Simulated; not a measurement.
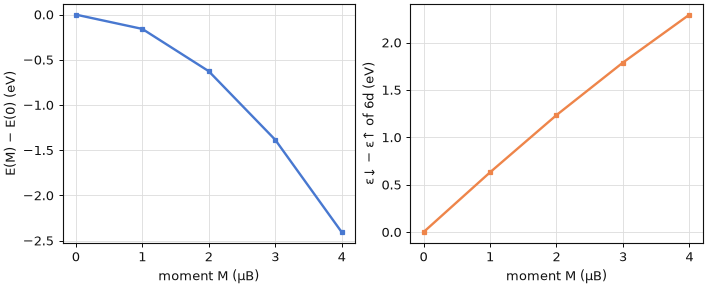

For Bh³⁺ in [Rn] 5f14 6d4, the spin moment of the 6d shell is fixed at a series of values. Level of theory: scalar-relativistic Kohn-Sham, BLYP, spin-polarised, spherical densities, finite nucleus. Computed with the in-house radial solver. The plot shows the energy and the exchange splitting.

**Describe both curves.**

The energy falls with the moment, to −2.41 eV at M = 4 μB, the largest moment run, in line with Hund's first rule (at fractional spins the functional's fractional-spin error adds to the fall). A fit E = −I M²/4 gives an exchange integral I of about 0.61 eV, and the exchange splitting grows nearly in proportion to M, to 2.30 eV (0.57 eV per μB).

Time and hardware: 5 timed runs behind this took 0.35 to 0.37 s of wall time each (median 0.36 s), on one thread (processor not recorded).
